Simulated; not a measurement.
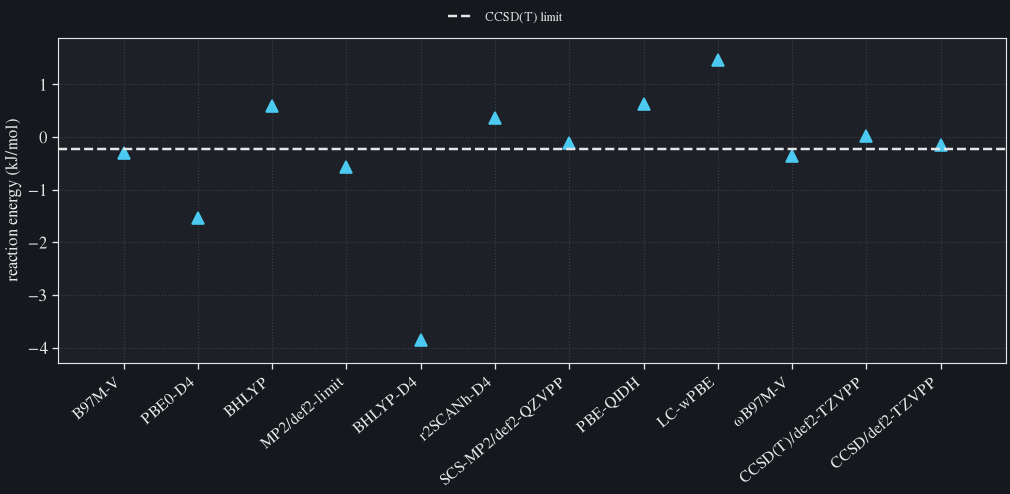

Electronic reaction energy of SnSiH₆O₂ ([OH][SnH2][O][SiH3]) + SnSiH₄O₂ ([OH][Sn][O][SiH3]) [singlet] → SnSi₂H₆O₂ ([SiH3][O][Sn][O][SiH3]) [singlet] + SnH₄O₂ ([OH][SnH2][OH]) (SMILES in brackets) at several levels (functionals in def2-TZVPP unless a basis is named), isolated molecules at PBE0-D4 triple-zeta geometries, minima by their frequencies, no zero-point or thermal terms. The line is frozen-core CCSD(T) at the basis limit (MP2 extrapolated from triple and quadruple zeta, plus CCSD(T) less MP2 in a smaller set). PBE-QIDH holds a correlation term that converges slowly with the basis, so part of the distance to the limit is basis error. No dispersion term is added to BHLYP, PBE-QIDH and LC-wPBE. The distance of SCS-MP2/def2-QZVPP, CCSD(T)/def2-TZVPP and CCSD/def2-TZVPP to the limit includes basis error. Core potentials past Kr.

Which level comes closest to the line (CCSD(T) limit), and which misses most?

Answer. Closest CCSD/def2-TZVPP (−0.2 kJ/mol), B97M-V (−0.3 kJ/mol) and SCS-MP2/def2-QZVPP (−0.1 kJ/mol), against −0.2 kJ/mol; farthest BHLYP-D4 (−3.9 kJ/mol).

Give the values.

Answer.
| level | kJ/mol | less CCSD(T) limit |
| --- | --- | --- |
| B97M-V | −0.3 | −0.1 |
| PBE0-D4 | −1.5 | −1.3 |
| BHLYP | 0.6 | 0.8 |
| MP2/def2-limit | −0.6 | −0.3 |
| BHLYP-D4 | −3.9 | −3.6 |
| r2SCANh-D4 | 0.4 | 0.6 |
| SCS-MP2/def2-QZVPP | −0.1 | 0.1 |
| PBE-QIDH | 0.6 | 0.8 |
| LC-wPBE | 1.5 | 1.7 |
| ωB97M-V | −0.4 | −0.1 |
| CCSD(T)/def2-TZVPP | 0.0 | 0.2 |
| CCSD/def2-TZVPP | −0.2 | 0.1 |
| CCSD(T) limit | −0.2 | 0.0 |

Note: outer-core shells are correlated without core-valence functions, which makes the correlated values less sure; spin-orbit coupling is left out, and with Sn it can shift these values; one conformer of each flexible molecule.
